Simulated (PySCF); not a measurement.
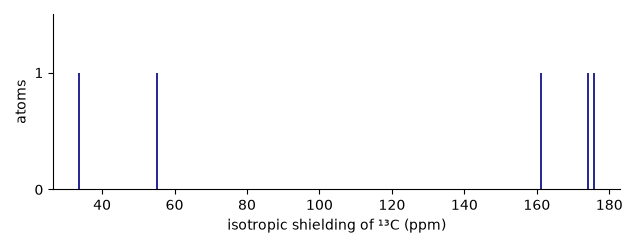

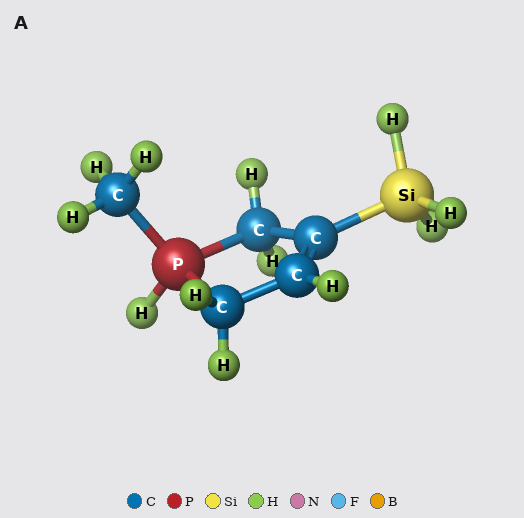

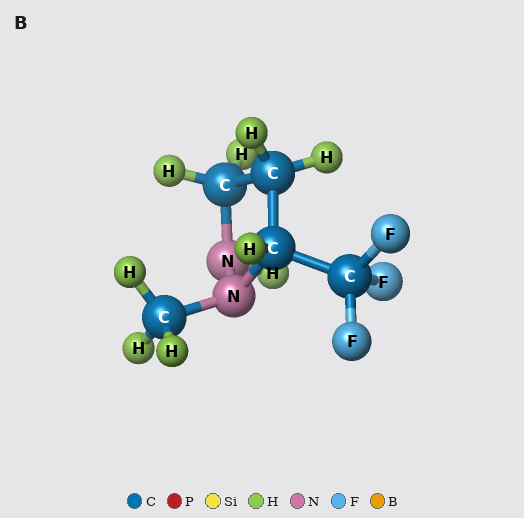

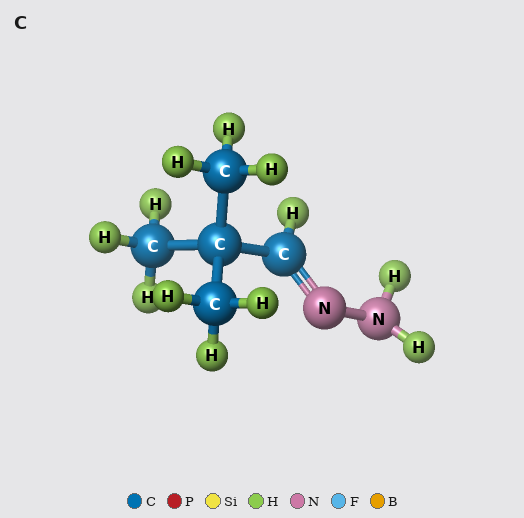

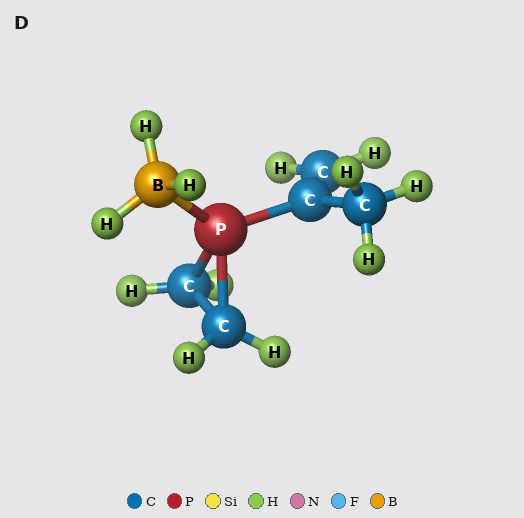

The sticks are computed shieldings of one of the molecules, for one fixed geometry (GFN2-xTB) with near-equal lines merged to their mean. Low shielding means a high chemical shift. Method: GIAO PBE0/pcSseg-1 NMR shielding, non-relativistic, gas phase (PySCF 2.14.0).

**Which molecule gives this pattern?**

D, `[BH3-][P+]1(C(=C)C)CC1`. Its 5 C atoms give lines at 33.6, 55.2, 161.3, 174.2, 175.9 ppm.

The geometry is semi-empirical. Around B, P, Si such bond lengths and angles can be off by a tenth of an ångström or more and by several degrees, and values that hang on the shape move with them.

Run times: 4 timed runs behind this (PBE0/pcSseg-1 NMR shielding; inputs of 19 atoms) needed 48 to 72 s of wall time each, on one thread of Arm Neoverse N1. The hosts were shared, so the times are rough.
